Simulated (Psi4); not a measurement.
# AlH3Br− (SMILES [H][Al-]([H])([H])[Br]): UHF/CBS (extrapolation scf/cc-pv[dt]z)

Aim: the energy change on altering one bond length of AlH3Br− at UHF/CBS (extrapolation scf/cc-pv[dt]z), from 2 runs. 

The results are computed with Psi4 1.11.

1 further run of the same task is left out (it didn't finish).

### 1 The molecule

The species is AlH3Br− (5 atoms), meant as a singlet with charge -1. SMILES: `[H][Al-]([H])([H])[Br]`. The shape comes from GFN2-xTB, which is rough for such elements, and wasn't checked as a minimum.

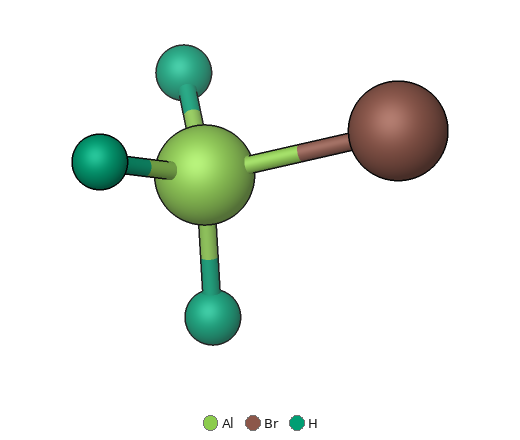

The structure, seen from a chosen angle (aluminium green, bromine brown, hydrogen teal).

### 2 A single-point energy at UHF/CBS (extrapolation scf/cc-pv[dt]z)

The input, job.py:

```python
import psi4

psi4.set_memory(1600000000)
psi4.set_num_threads(1)
psi4.set_output_file('run.log', False)

geom = psi4.geometry("""
-1 1
Al    -0.000300     0.001740    -0.181290
Br     0.010960    -0.019430     2.122010
H      1.531680     0.011070    -0.658080
H     -0.775330     1.332460    -0.627330
H     -0.767010    -1.325840    -0.655310
symmetry c1
""")

psi4.set_options({
    'reference': 'uhf',
    'scf_type': 'pk',
})

e = psi4.energy('scf/cc-pv[dt]z', molecule=geom)
print(f'total energy {e:.8f} hartree = {e * 27.211386:.5f} eV')
for k, v in sorted(psi4.core.scalar_variables().items()):
    print(f'{k:45s} {v:18.10f}')
```

Launch:

```console
$ python job.py
```

run.log, cut to the lines that bear on the results:

```text
[...]
  Running in c1 symmetry.
[...]
  Nuclear repulsion =  135.541420392555011
[...]
  Multiplicity = 1
[...]
  Nalpha       = 26
  Nbeta        = 26
[...]
    Number of basis functions: 60
[...]
   @UHF iter   1: -2816.02390529178683   -2.14938e+00   8.67510e-03 ADIIS/DIIS
[...]
   @UHF iter   7: -2816.13927076149503   -1.19462e-08   2.89435e-07 DIIS
[...]
   @S^2 Observed:               -1.421085472E-14
[...]
    Orbital Energies [Eh]
    ---------------------
    Alpha Occupied:
       1A   -489.849568     2A    -64.986362     3A    -58.342693
       4A    -58.342421     5A    -58.342421     6A    -58.260029
       7A     -9.633838     8A     -7.243787     9A     -7.240441
      10A     -7.240438    11A     -4.674996    12A     -2.990619
      13A     -2.988518    14A     -2.988514    15A     -2.978935
      16A     -2.977415    17A     -2.977412    18A     -2.974137
      19A     -2.974137    20A     -0.791771    21A     -0.378066
      22A     -0.246946    23A     -0.246662    24A     -0.246556
      25A     -0.193733    26A     -0.193630
    Alpha Virtual:
[...]
  @UHF Final Energy: -2816.13927076149503
   => Energetics <=
    Nuclear Repulsion Energy =            135.5414203925550112
    One-Electron Energy =               -4202.7532254538109555
    Two-Electron Energy =                1251.0725342997604912
    Total Energy =                      -2816.1392707614950268
  UHF NO Occupations:
  HONO-2 :   24  A 2.0000000
  HONO-1 :   25  A 2.0000000
[...]
 Multipole Moments:
 ------------------------------------------------------------------------------------
     Multipole            Electronic (a.u.)      Nuclear  (a.u.)        Total (a.u.)
 ------------------------------------------------------------------------------------
 L = 1.  Multiply by 2.5417464519 to convert [e a0] to [Debye]
 Dipole X            :          0.0623937           -0.0512561            0.0111376
 Dipole Y            :         -0.1069335            0.0904989           -0.0164347
 Dipole Z            :         11.7645249           -9.8863244            1.8782005
 Magnitude           :                                                    1.8783054
[...]
```

The script printed:

```text
total energy -2816.25733433 hartree = -76634.26540 eV
CBS CORRELATION ENERGY                              0.0000000000
CBS NUMBER                                          2.0000000000
CBS REFERENCE ENERGY                            -2816.2573343324
CBS TOTAL ENERGY                                -2816.2573343324
CURRENT CORRELATION ENERGY                          0.0000000000
CURRENT ENERGY                                  -2816.2573343324
CURRENT REFERENCE ENERGY                        -2816.2573343324
NUCLEAR REPULSION ENERGY                          135.5414203926
```

Wall time 38 s (1 thread of Intel Xeon 6975P-C (Granite Rapids), shared host); peak memory 1.4 GiB.

### 3 The distorted shape

The input, albrh3.py:

```python
import psi4

psi4.set_memory('1600 MB')
psi4.set_num_threads(1)
psi4.core.set_output_file('output.dat', False)

molecule = psi4.geometry("""
-1 1
Al    -0.002552     0.005974    -0.641940
Br     0.010960    -0.019430     2.122010
H      1.529428     0.015304    -1.118730
H     -0.777582     1.336694    -1.087980
H     -0.769262    -1.321606    -1.115960
symmetry c1
""")

psi4.set_options({
    'reference': 'uhf',
    'scf_type': 'pk',
    'guess_mix': True,
})

E = psi4.energy('scf/cc-pv[dt]z')
print(f'scf/cc-pv[dt]z energy: {E:.10f} Eh')
```

Launch:

```console
$ python albrh3.py
```

output.dat, cut to the lines that bear on the results:

```text
[...]
  Running in c1 symmetry.
[...]
  Nuclear repulsion =  116.108595576041282
[...]
  Multiplicity = 1
[...]
  Nalpha       = 26
  Nbeta        = 26
[...]
    Number of basis functions: 119
[...]
   @UHF iter   1: -2816.00966455527350   -2.35645e+00   8.27872e-03 ADIIS/DIIS
[...]
   @UHF iter  11: -2816.13779520372145   -1.49003e-08   5.52137e-07 DIIS
[...]
   @S^2 Observed:                3.704720086E-09
[...]
    Orbital Energies [Eh]
    ---------------------
    Alpha Occupied:
       1A   -489.837798     2A    -64.972731     3A    -58.329345
       4A    -58.328953     5A    -58.328953     6A    -58.295579
       7A     -9.617207     8A     -7.226567     9A     -7.223804
      10A     -7.223802    11A     -4.706773    12A     -3.021387
      13A     -3.020430    14A     -3.020426    15A     -2.961890
      16A     -2.960674    17A     -2.960672    18A     -2.957553
      19A     -2.957553    20A     -0.756164    21A     -0.386363
      22A     -0.243419    23A     -0.243287    24A     -0.219825
      25A     -0.195894    26A     -0.195865
    Alpha Virtual:
[...]
  @UHF Final Energy: -2816.13779520372145
   => Energetics <=
    Nuclear Repulsion Energy =            116.1085955760412816
    One-Electron Energy =               -4164.1071361213889759
    Two-Electron Energy =                1231.8607453416263979
    Total Energy =                      -2816.1377952037209980
  UHF NO Occupations:
  HONO-2 :   24  A 2.0000000
  HONO-1 :   25  A 2.0000000
[...]
 Multipole Moments:
 ------------------------------------------------------------------------------------
     Multipole            Electronic (a.u.)      Nuclear  (a.u.)        Total (a.u.)
 ------------------------------------------------------------------------------------
 L = 1.  Multiply by 2.5417464519 to convert [e a0] to [Debye]
 Dipole X            :          0.0681387           -0.0595592            0.0085795
 Dipole Y            :         -0.1180438            0.1061096           -0.0119342
 Dipole Z            :         12.9737208          -11.5847421            1.3889787
 Magnitude           :                                                    1.3890564
[...]
```

On the terminal:

```text
scf/cc-pv[dt]z energy: -2816.2531590886 Eh
```

Wall time 36 s (1 thread of Intel Xeon 6975P-C (Granite Rapids), shared host); peak memory 1.4 GiB.

### 4 Outcome

At UHF/CBS (extrapolation scf/cc-pv[dt]z):

| quantity | value |
| --- | --- |
| first shape: total energy | -2816.25733 Eh |
| distorted shape: total energy | -2816.25316 Eh |
| energy change with the Al1–Br2 bond stretched from 2.303 to 2.764 Å | 0.114 eV |

What this shows: With the Al1–Br2 bond stretched from 2.303 to 2.764 Å the energy rises by 0.11 eV (11.0 kJ/mol). The first shape isn't relaxed at this level, so the change isn't measured from a minimum.
